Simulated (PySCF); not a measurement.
# CH4O2 (methanediol): levels of theory compared

We compute a comparison of 5 runs (HF/STO-3G, HF/cc-pVDZ, PBE0/def2-SVP, wB97X/def2-SVP, CCSD/def2-TZVP) of CH4O2 (methanediol). 

Program for the calculation: PySCF 2.14.0.

**1. The structure to begin with**

The species is CH4O2 (7 atoms), meant as a singlet with charge 0. SMILES: `OCO`. Geometry: relaxed at PBE0-D4/def2-TZVP. This is a higher conformer, about 15 kJ/mol above the lowest found by a separate search.

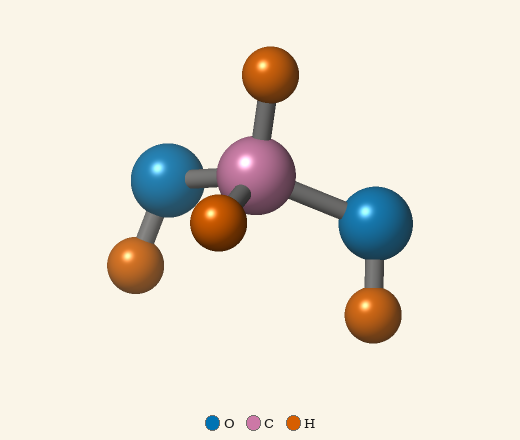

Viewed from a chosen angle; oxygen blue, carbon pink, hydrogen orange.

**2. Energy and gradient at HF/STO-3G (run 1)**

File run.py:

```python
import pyscf.grad
from pyscf import gto, scf

mol = gto.Mole()
mol.atom = '''
O     -2.229253    -0.836166    -0.215504
C     -0.107393     0.496544     0.616070
O      2.122843    -0.916234     0.606829
H     -2.211131    -0.933808    -2.027790
H      0.131808     2.246166    -0.479216
H     -0.471241     0.967596     2.587186
H      2.764386    -1.024080    -1.087575
'''
mol.spin = 0
mol.unit = 'bohr'
mol.verbose = 4
mol.basis = 'sto-3g'
mol.max_memory = 1860
mol.build()

mf = scf.RHF(mol)
mf.conv_tol = 1e-10
mf.kernel()
if not mf.converged:
    mf = mf.newton().run(mf.mo_coeff, mf.mo_occ)

etot = mf.e_tot
print(f'total energy: {etot:.8f} hartree')
grad = mf.Gradients().kernel()
mf.analyze()
```

Command:

```
$ OMP_NUM_THREADS=1 python run.py
```

Output:

```text
PySCF version 2.14.0

[... 60 lines left out ...]
total energy: -187.37911583 hartree
[... 18 lines left out ...]
Two-electron Coulomb Energy =          175.064028032651379
[... 6 lines left out ...]
MO #4   energy= -1.34208933335788  occ= 2
[... 4 lines left out ...]
MO #9   energy= -0.57501784046736  occ= 2
[... 4 lines left out ...]
MO #14  energy= 0.572148379890775  occ= 0
[... 4 lines left out ...]
MO #19  energy= 0.781577168217714  occ= 0
[... 29 lines left out ...]
Dipole moment(X, Y, Z, Debye):  0.43974,  1.09514, -2.21733
```

Run time: 1.7 s. Hardware: 1 thread of Intel Xeon at 2.50GHz (Skylake/Cascade Lake), shared host; peak memory 0.12 GiB.

**3. Energy and gradient at HF/cc-pVDZ (run 2)**

File start.xyz:

```xyz
7

O     -1.179670    -0.442480    -0.114040
C     -0.056830     0.262760     0.326010
O      1.123360    -0.484850     0.321120
H     -1.170080    -0.494150    -1.073060
H      0.069750     1.188620    -0.253590
H     -0.249370     0.512030     1.369080
H      1.462850    -0.541920    -0.575520
```

File job.py:

```python
from pyscf import gto

mol = gto.M(
    atom='start.xyz',
    basis='cc-pvdz',
    verbose=4,
    max_memory=1860,
    charge=0,
)

mf = mol.RHF()
mf.conv_tol = 1e-10
mf.kernel()
if not mf.converged:
    mf = mf.newton().run(mf.mo_coeff, mf.mo_occ)

e_tot = mf.e_tot
print('E = %.10f Eh' % e_tot)
grad = mf.nuc_grad_method().kernel()
mf.analyze()
```

Command:

```
$ OMP_NUM_THREADS=1 python job.py
```

Output:

```text
PySCF version 2.14.0

[... 86 lines left out ...]
MO #2   energy= -20.5613226030035  occ= 2
[... 11 lines left out ...]
MO #14  energy= 0.165430935541168  occ= 0
[... 11 lines left out ...]
MO #26  energy= 0.897105014349324  occ= 0
[... 11 lines left out ...]
MO #38  energy= 1.6485451919784    occ= 0
[... 11 lines left out ...]
MO #50  energy= 2.53237659794942   occ= 0
[... 11 lines left out ...]
MO #62  energy= 4.10735547155847   occ= 0
[... 72 lines left out ...]
Dipole moment(X, Y, Z, Debye):  0.50656,  1.31440, -2.54886
```

Run time: 6.6 s. Hardware: 1 thread of Intel Xeon at 2.50GHz (Skylake/Cascade Lake), shared host; peak memory 0.13 GiB.

Runs 3 to 4 aren't shown in full; the table further down has their settings and results.

**4. A single-point energy at CCSD/def2-TZVP (run 5)**

File run.py:

```python
# OCO
from pyscf import gto, cc

mol = gto.Mole()
mol.atom = '''
O     -1.179670    -0.442480    -0.114040
C     -0.056830     0.262760     0.326010
O      1.123360    -0.484850     0.321120
H     -1.170080    -0.494150    -1.073060
H      0.069750     1.188620    -0.253590
H     -0.249370     0.512030     1.369080
H      1.462850    -0.541920    -0.575520
'''
mol.max_memory = 1860
mol.verbose = 3
mol.basis = 'def2-tzvp'
mol.build()

calc0 = mol.RHF()
calc0.conv_tol = 1e-10
calc0.kernel()
if not calc0.converged:
    calc0 = calc0.newton().run(calc0.mo_coeff, calc0.mo_occ)

mycc = cc.CCSD(calc0, frozen=3)
mycc.kernel()
etot = mycc.e_tot
print(f'total energy: {etot:.8f} hartree')
dip = calc0.dip_moment()
pop, q = calc0.mulliken_pop()
```

Command:

```
$ OMP_NUM_THREADS=1 python run.py
```

Output:

```text
converged SCF energy = -189.989793393273
[... 1 line left out ...]
total energy: -190.65373782 hartree
Dipole moment(X, Y, Z, Debye):  0.52018,  1.33428, -2.61889
[... 125 lines left out ...]
charge of    6H =      0.31940
```

It took 51 s on 1 thread of Intel Xeon at 2.50GHz (Skylake/Cascade Lake), shared host; peak memory 1.4 GiB.

**5. Overview of the runs**

| run | level | integration grid | task | energy (Eh) | dipole moment (D) of the reference | HOMO energy (eV) | LUMO energy (eV) | wall time |
| --- | --- | --- | --- | --- | --- | --- | --- | --- |
| 1 | HF/STO-3G | – | gradient | -187.379116 | 2.51 | -9.83 | 15.57 | 1.7 s |
| 2 | HF/cc-pVDZ | – | gradient | -189.919330 | 2.91 | -12.57 | 4.50 | 6.6 s |
| 3 | PBE0/def2-SVP | 5 | gradient | -190.590791 | 2.82 | -8.19 | 1.32 | 17 s |
| 4 | wB97X/def2-SVP | 5 | gradient | -190.748859 | 2.86 | -10.73 | 3.63 | 27 s |
| 5 | CCSD/def2-TZVP | – | energy | -190.653738 | 2.98 | -12.80 | 3.20 | 51 s |

**6. Outcome**

| quantity | value |
| --- | --- |
| run 5: total energy | -190.65374 Eh |
| run 5: dipole moment (Hartree–Fock density) | 2.98 D |
| run 5: HOMO energy (Hartree–Fock orbitals) | -12.80 eV |
| run 5: LUMO energy (Hartree–Fock orbitals) | 3.20 eV |
| run 5: HOMO–LUMO gap (Hartree–Fock orbitals) | 16.00 eV |
| run 5: correlation energy (3 core orbitals frozen) | -663.9 mEh |
| run 5: T1 diagnostic | 0.011 |

In words: Over runs 1, 2, 3, 4 the dipole moment (its size) runs from 2.51 D (HF/STO-3G) to 2.91 D (HF/cc-pVDZ). Over runs 1, 2, 3, 4 the HOMO–LUMO gap runs from 9.51 eV (PBE0/def2-SVP) to 25.40 eV (HF/STO-3G). The two ends differ in method and basis. Totals of different functionals can't be ranked against each other. In run 1 the basis is minimal, so the values are rough. All runs together took 1.7 min, the longest 51 s.
